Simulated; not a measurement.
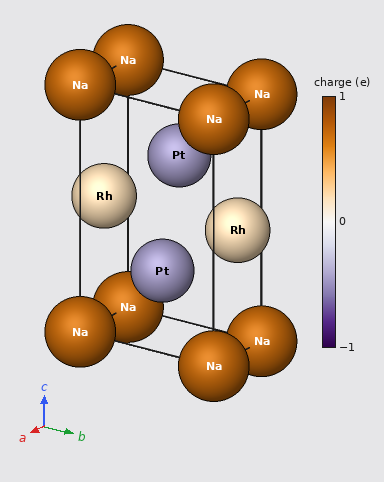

The figure gives a spheres-only picture of the atoms, viewed slightly off an axis. Atoms at the boundary of the simulation cell (the box) are drawn once for each face, edge or corner they touch. The atoms of this NaPt2Rh cell are coloured by their Bader charge.

The calculation used DFT, PAW plane waves, PBEsol, spin-orbit, with wavefunction cutoff 420 eV, the zone sampled with 6×6×6 points, Gaussian smearing of 0.15 eV, spinor wavefunctions. The pressure of the cell is 91 GPa.

Q: Which way does the charge move?

A: Most positive: Na; most negative: Pt. Charges: about Na +0.7 e; Pt -0.5 e; Rh +0.2 e.

The picture shows a generated cell, made by putting these elements into a known structure type (the compound may or may not exist in this form); the geometry isn't optimised. An electronic-structure calculation with the program was run on it.

At this level of theory the cell isn't at rest (compressed, at 91 GPa and forces up to 7.0 eV/Å), so its distances can differ from those at equilibrium, the more so the softer the solid.

Cost: the run behind this (4 atoms in its input) needed 2.2 min (wall time) on 2 threads (processor not recorded). The program was a development build.
